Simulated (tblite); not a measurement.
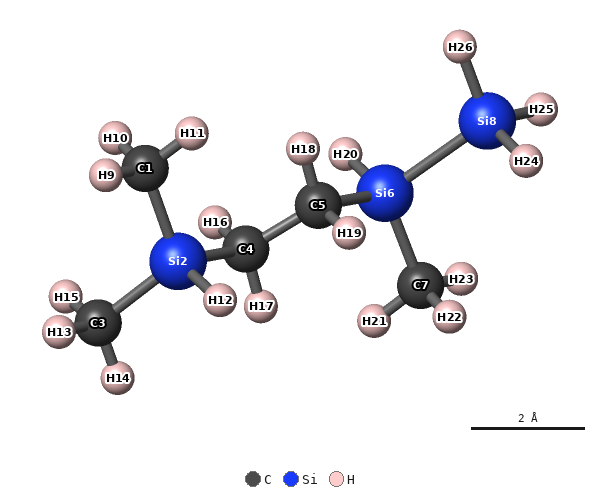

*The starting structure (ball-and-stick view, seen at a tilt; atoms are numbered from 1 in the order of the input).*

Geometry relaxation, with input and output: C5H18Si3 (part 1 of 2)

The run: geometry relaxation of C5H18Si3. Method and program: GFN2-xTB geometry optimisation, gas phase (tblite 0.8.0).

Input file
```
{"job": {"xc": "GFN2-xTB", "basis": "xTB", "kind": "relax"}, "charge": 0, "multiplicity": 1}
C     -2.867600     1.553200    -0.174900
Si    -2.320200    -0.041500     0.577000
C     -3.551000    -1.399300     0.285500
C     -0.626500    -0.549000    -0.114200
C      0.517700     0.430100     0.176000
Si     2.194200    -0.081900    -0.519400
C      2.787500    -1.660200     0.245400
Si     3.731200     1.598900    -0.034400
H     -3.848800     1.849400     0.219200
H     -2.966500     1.463300    -1.256600
H     -2.172300     2.360800     0.040500
H     -2.174400     0.141400     2.054000
H     -4.540500    -1.127500     0.710500
H     -3.235500    -2.334600     0.742300
H     -3.692700    -1.565700    -0.787600
H     -0.742300    -0.704100    -1.174500
H     -0.379500    -1.533100     0.325800
H      0.265600     1.404700    -0.259400
H      0.622100     0.584700     1.256700
H      2.087400    -0.253500    -1.984400
H      2.094300    -2.477600     0.031800
H      2.859200    -1.574000     1.339100
H      3.778400    -1.940200    -0.120000
H      3.823900     1.760100     1.433600
H      5.065100     1.241700    -0.574800
H      3.270100     2.876600    -0.636700
```

The first line tells a small driver script what to run in tblite; the rest is the geometry in Å.

Command:
```bash
OMP_NUM_THREADS=1 python <driver script> task.json out
```

Output
```
step      E/eV     max force
  0    -680.92505    1.640
  1    -681.03495    0.544
  2    -681.05707    0.262
  3    -681.07647    0.335
  4    -681.09110    0.389
  5    -681.10214    0.356
  6    -681.11006    0.201
  7    -681.11548    0.184
  8    -681.11889    0.190
  9    -681.12136    0.135
 10    -681.12321    0.098
 11    -681.12465    0.112
 12    -681.12579    0.088
 13    -681.12663    0.056
 14    -681.12727    0.051
 15    -681.12781    0.079
 16    -681.12831    0.072
 17    -681.12877    0.057
 18    -681.12922    0.051
 19    -681.12962    0.058
 20    -681.12989    0.051
 21    -681.13006    0.027
 22    -681.13006    0.027
 23    -681.13013    0.021
 24    -681.13033    0.024
 25    -681.13040    0.026
 26    -681.13059    0.024
 27    -681.13071    0.020
 28    -681.13086    0.022
 29    -681.13099    0.026
 30    -681.13113    0.027
 31    -681.13125    0.024
 32    -681.13139    0.026
 33    -681.13154    0.035
 34    -681.13171    0.033
 35    -681.13187    0.026
 36    -681.13200    0.024
 37    -681.13212    0.029
 38    -681.13223    0.035
 39    -681.13233    0.027
 40    -681.13241    0.015
 41    -681.13247    0.017
 42    -681.13253    0.022
 43    -681.13258    0.022
 44    -681.13263    0.017
 45    -681.13266    0.012
 46    -681.13269    0.009
 47    -681.13271    0.012
 48    -681.13273    0.011
 49    -681.13276    0.011
 50    -681.13277    0.009
 51    -681.13279    0.008
 52    -681.13280    0.010
 53    -681.13281    0.011
 54    -681.13284    0.014
 55    -681.13286    0.014
 56    -681.13289    0.011
 57    -681.13292    0.013
 58    -681.13295    0.017
 59    -681.13298    0.019
 60    -681.13302    0.013
 61    -681.13305    0.012
 62    -681.13307    0.010
 63    -681.13309    0.011
 64    -681.13311    0.013
 65    -681.13313    0.013
 66    -681.13315    0.013
 67    -681.13317    0.009
 68    -681.13319    0.014
 69    -681.13321    0.014
 70    -681.13323    0.009
 71    -681.13324    0.008
 72    -681.13325    0.008
 73    -681.13326    0.010
 74    -681.13328    0.009
 75    -681.13329    0.009
 76    -681.13332    0.011
 77    -681.13335    0.013
 78    -681.13337    0.015
 79    -681.13339    0.010
 80    -681.13340    0.005
 81    -681.13340    0.005
 82    -681.13341    0.008
 83    -681.13342    0.011
 84    -681.13344    0.012
 85    -681.13346    0.009
 86    -681.13347    0.010
 87    -681.13348    0.008
 88    -681.13349    0.006
 89    -681.13350    0.004
 90    -681.13350    0.005
 91    -681.13351    0.005
 92    -681.13351    0.008
 93    -681.13352    0.008
 94    -681.13352    0.006
 95    -681.13353    0.005
 96    -681.13353    0.005
 97    -681.13353    0.006
 98    -681.13354    0.008
 99    -681.13354    0.005
100    -681.13354    0.002
```

Trajectory as extended XYZ (Å, eV, eV/Å), 12 frames, from step=0 to step=100
```
26
Properties=species:S:1:pos:R:3:forces:R:3 step=0 energy=-680.92505
C    -2.8676    1.5532   -0.1749   -0.7040   1.0130  -0.3990
Si   -2.3202   -0.0415    0.5770    1.0210  -0.1380   1.2760
C    -3.5510   -1.3993    0.2855   -1.2050  -0.4510  -0.1640
C    -0.6265   -0.5490   -0.1142    0.1530  -0.3870   0.7100
C     0.5177    0.4301    0.1760   -0.4780   0.1240  -0.0620
Si    2.1942   -0.0819   -0.5194    0.4190   1.1340  -0.6160
C     2.7875   -1.6602    0.2454    0.2260  -1.0670   0.6590
Si    3.7312    1.5989   -0.0344   -0.1820  -0.0890  -0.1160
H    -3.8488    1.8494    0.2192    0.3080  -0.0080  -0.1710
H    -2.9665    1.4633   -1.2566    0.0120   0.1360   0.0660
H    -2.1723    2.3608    0.0405   -0.0720  -0.0180  -0.0790
H    -2.1744    0.1414    2.0540   -0.0270  -0.0090  -0.2150
H    -4.5405   -1.1275    0.7105    0.6210  -0.2740  -0.2930
H    -3.2355   -2.3346    0.7423   -0.1110   0.0610  -0.0970
H    -3.6927   -1.5657   -0.7876   -0.0460  -0.1000   0.2860
H    -0.7423   -0.7041   -1.1745    0.2350  -0.0440  -0.4570
H    -0.3795   -1.5331    0.3258    0.0380   0.3330  -0.2450
H     0.2656    1.4047   -0.2594   -0.0500  -0.1050   0.1640
H     0.6221    0.5847    1.2567   -0.2020  -0.0300  -0.1580
H     2.0874   -0.2535   -1.9844   -0.1150  -0.1220   0.0100
H     2.0943   -2.4776    0.0318    0.2420  -0.0130   0.0710
H     2.8592   -1.5740    1.3391   -0.0210  -0.0550  -0.3540
H     3.7784   -1.9402   -0.1200   -0.2430  -0.0190   0.0510
H     3.8239    1.7601    1.4336    0.1370   0.1250  -0.2760
H     5.0651    1.2417   -0.5748   -0.2420   0.2410   0.1900
H     3.2701    2.8766   -0.6367    0.2860  -0.2380   0.2210
26
Properties=species:S:1:pos:R:3:forces:R:3 step=9 energy=-681.12136
C    -2.8814    1.5828   -0.1776    0.0120  -0.0060   0.0080
Si   -2.2967   -0.0408    0.6302   -0.0150  -0.0310   0.0010
C    -3.5723   -1.4126    0.2859    0.0010  -0.0020   0.0100
C    -0.6132   -0.5701   -0.1059   -0.0470  -0.0120  -0.0080
C     0.5026    0.4363    0.1654   -0.0300  -0.0160   0.0170
Si    2.2030   -0.0646   -0.5468    0.0630   0.0990   0.0170
C     2.7828   -1.6926    0.2512   -0.0160  -0.0220  -0.0130
Si    3.7219    1.5986   -0.0398    0.0480   0.0560  -0.0020
H    -3.8531    1.8842    0.2002   -0.0180  -0.0060   0.0280
H    -2.9698    1.4885   -1.2561    0.0090  -0.0410  -0.0190
H    -2.1909    2.3965    0.0186    0.0240   0.0170   0.0270
H    -2.1658    0.1522    2.0958    0.0050  -0.0110  -0.1340
H    -4.5426   -1.1567    0.6981   -0.0140   0.0130   0.0150
H    -3.2685   -2.3554    0.7295    0.0070  -0.0030   0.0150
H    -3.7076   -1.5850   -0.7780    0.0210   0.0270  -0.0070
H    -0.6995   -0.7109   -1.1855   -0.0380  -0.0110   0.0040
H    -0.3252   -1.5401    0.3035   -0.0010   0.0080   0.0060
H     0.2153    1.4069   -0.2432    0.0000  -0.0070  -0.0120
H     0.5895    0.5794    1.2441    0.0200   0.0160   0.0260
H     2.0537   -0.2887   -2.0010   -0.0490  -0.0500   0.0250
H     2.1123   -2.5188    0.0427   -0.0480  -0.0600  -0.0090
H     2.8552   -1.5912    1.3304   -0.0130  -0.0050   0.0240
H     3.7661   -1.9718   -0.1142    0.0230  -0.0110  -0.0200
H     3.8666    1.8042    1.4082    0.0220   0.0270  -0.0570
H     5.0656    1.2983   -0.5475   -0.0230   0.0470   0.0230
H     3.3311    2.8943   -0.6081    0.0560  -0.0150   0.0340
26
Properties=species:S:1:pos:R:3:forces:R:3 step=18 energy=-681.12922
C    -2.8807    1.5815   -0.1776    0.0140  -0.0200   0.0060
Si   -2.2970   -0.0458    0.6201   -0.0330  -0.0130  -0.0050
C    -3.5771   -1.4141    0.2865    0.0130   0.0030   0.0000
C    -0.6130   -0.5748   -0.1081   -0.0320  -0.0050  -0.0050
C     0.5003    0.4348    0.1670   -0.0200   0.0020   0.0160
Si    2.2088   -0.0569   -0.5364    0.0030   0.0190   0.0150
C     2.7745   -1.6992    0.2489    0.0030  -0.0060   0.0060
Si    3.7342    1.6129   -0.0436    0.0330   0.0320   0.0100
H    -3.8519    1.8805    0.2049    0.0000  -0.0080  -0.0080
H    -2.9667    1.4836   -1.2564   -0.0080   0.0140  -0.0030
H    -2.1884    2.3930    0.0246    0.0050   0.0020  -0.0030
H    -2.1577    0.1519    2.0752    0.0080   0.0000   0.0250
H    -4.5469   -1.1571    0.6999    0.0000   0.0180  -0.0030
H    -3.2732   -2.3561    0.7319    0.0050  -0.0050  -0.0020
H    -3.7082   -1.5826   -0.7784   -0.0110  -0.0060  -0.0010
H    -0.7060   -0.7179   -1.1866    0.0270  -0.0070  -0.0070
H    -0.3273   -1.5434    0.3048    0.0130  -0.0020  -0.0030
H     0.2094    1.4029   -0.2442    0.0070   0.0060  -0.0200
H     0.5833    0.5829    1.2454   -0.0020  -0.0020   0.0280
H     2.0260   -0.3140   -1.9801    0.0010   0.0010  -0.0250
H     2.1020   -2.5244    0.0366   -0.0470   0.0050  -0.0200
H     2.8466   -1.6055    1.3286    0.0010  -0.0120   0.0360
H     3.7562   -1.9820   -0.1187    0.0260  -0.0040  -0.0090
H     3.8876    1.8293    1.4012    0.0020   0.0000  -0.0210
H     5.0821    1.3254   -0.5446   -0.0130   0.0020  -0.0040
H     3.3622    2.9178   -0.6004    0.0050  -0.0140  -0.0040
26
Properties=species:S:1:pos:R:3:forces:R:3 step=27 energy=-681.13071
C    -2.8792    1.5797   -0.1778    0.0000  -0.0090  -0.0030
Si   -2.2983   -0.0496    0.6182    0.0090   0.0000  -0.0030
C    -3.5792   -1.4163    0.2865    0.0050   0.0070  -0.0060
C    -0.6124   -0.5763   -0.1082    0.0070  -0.0090  -0.0020
C     0.4985    0.4352    0.1719   -0.0080   0.0090   0.0000
Si    2.2105   -0.0515   -0.5295   -0.0030  -0.0050   0.0140
C     2.7717   -1.6987    0.2506    0.0000  -0.0160   0.0120
Si    3.7391    1.6176   -0.0451    0.0110   0.0100   0.0020
H    -3.8515    1.8776    0.2038    0.0090  -0.0040  -0.0010
H    -2.9667    1.4850   -1.2570    0.0030   0.0060   0.0020
H    -2.1869    2.3916    0.0256   -0.0070  -0.0130  -0.0010
H    -2.1552    0.1485    2.0739    0.0010  -0.0030   0.0110
H    -4.5475   -1.1524    0.7001    0.0090  -0.0110  -0.0030
H    -3.2759   -2.3590    0.7317   -0.0150   0.0120  -0.0020
H    -3.7122   -1.5846   -0.7784   -0.0100  -0.0070   0.0030
H    -0.6971   -0.7202   -1.1872    0.0050   0.0020  -0.0050
H    -0.3225   -1.5436    0.3045   -0.0050  -0.0130   0.0090
H     0.2086    1.4007   -0.2459    0.0010   0.0170   0.0020
H     0.5758    0.5852    1.2510    0.0000   0.0020  -0.0010
H     2.0271   -0.3106   -1.9748    0.0030   0.0090   0.0020
H     2.0890   -2.5141    0.0298   -0.0090  -0.0010  -0.0120
H     2.8447   -1.6182    1.3319   -0.0120   0.0090   0.0130
H     3.7525   -1.9864   -0.1175   -0.0060  -0.0030  -0.0160
H     3.8949    1.8353    1.3977    0.0080   0.0070   0.0020
H     5.0840    1.3282   -0.5499    0.0060  -0.0040  -0.0090
H     3.3673    2.9197   -0.6056   -0.0020   0.0060  -0.0090
26
Properties=species:S:1:pos:R:3:forces:R:3 step=36 energy=-681.13200
C    -2.8760    1.5732   -0.1797    0.0010  -0.0030   0.0040
Si   -2.2946   -0.0575    0.6144   -0.0070   0.0030  -0.0160
C    -3.5829   -1.4183    0.2831    0.0030   0.0030   0.0050
C    -0.6048   -0.5784   -0.1073   -0.0050  -0.0030   0.0010
C     0.4980    0.4411    0.1786   -0.0120   0.0040   0.0100
Si    2.2144   -0.0419   -0.5131   -0.0130  -0.0090   0.0000
C     2.7590   -1.7006    0.2535    0.0010  -0.0140   0.0010
Si    3.7482    1.6247   -0.0465    0.0080   0.0050   0.0050
H    -3.8483    1.8690    0.2034    0.0070  -0.0040  -0.0050
H    -2.9628    1.4849   -1.2597    0.0040  -0.0060   0.0130
H    -2.1848    2.3849    0.0278   -0.0030  -0.0090   0.0000
H    -2.1534    0.1367    2.0722   -0.0010  -0.0030  -0.0110
H    -4.5477   -1.1476    0.7007    0.0020  -0.0020  -0.0080
H    -3.2859   -2.3611    0.7320   -0.0020   0.0010  -0.0090
H    -3.7227   -1.5904   -0.7805    0.0040   0.0030   0.0130
H    -0.6802   -0.7237   -1.1868   -0.0100   0.0060  -0.0030
H    -0.3141   -1.5446    0.3077    0.0060   0.0020   0.0110
H     0.2051    1.4056   -0.2400    0.0030   0.0020  -0.0110
H     0.5671    0.5933    1.2576    0.0070  -0.0060   0.0130
H     2.0411   -0.2865   -1.9611   -0.0110  -0.0060  -0.0200
H     2.0690   -2.5067    0.0213   -0.0180   0.0010   0.0000
H     2.8308   -1.6318    1.3359   -0.0050   0.0010   0.0020
H     3.7357   -1.9955   -0.1196    0.0090   0.0040   0.0010
H     3.9148    1.8519    1.3934    0.0150   0.0170  -0.0040
H     5.0852    1.3234   -0.5656    0.0050   0.0070   0.0030
H     3.3686    2.9187   -0.6212    0.0100   0.0050   0.0060
```

Timing: the GFN2-xTB geometry optimisation behind this (26 atoms in its input) took 0.95 s on one thread of Arm Neoverse V2. The host was shared with other jobs, which can slow a run.
